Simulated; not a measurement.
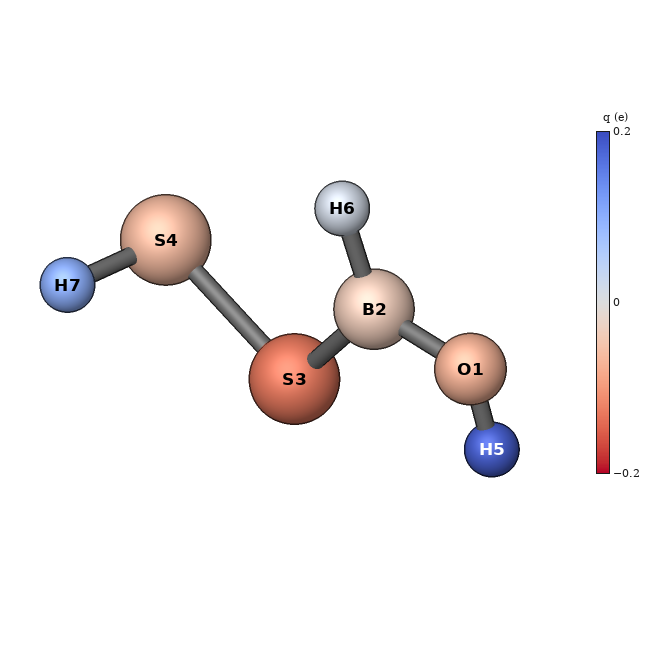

Atoms are coloured by their Mulliken charges. Computed geometry: PBE-D4/def2-SVP optimisation. No frequency run is at hand to confirm it as a minimum. Level of theory: RKS PBE-D4/def2-SVP.

List the Mulliken charges.

| atom | value (e) |
| --- | --- |
| O1 | −0.07 |
| B2 | −0.04 |
| S3 | −0.13 |
| S4 | −0.06 |
| H5 | 0.18 |
| H6 | 0.01 |
| H7 | 0.10 |

Mulliken values depend strongly on the basis set and can even reverse the polarity of a bond.

Time and hardware: the run behind this (7 atoms in its input) took 17 s of wall time on 2 threads of Arm Neoverse V2. The host was shared, and the program was a development build.
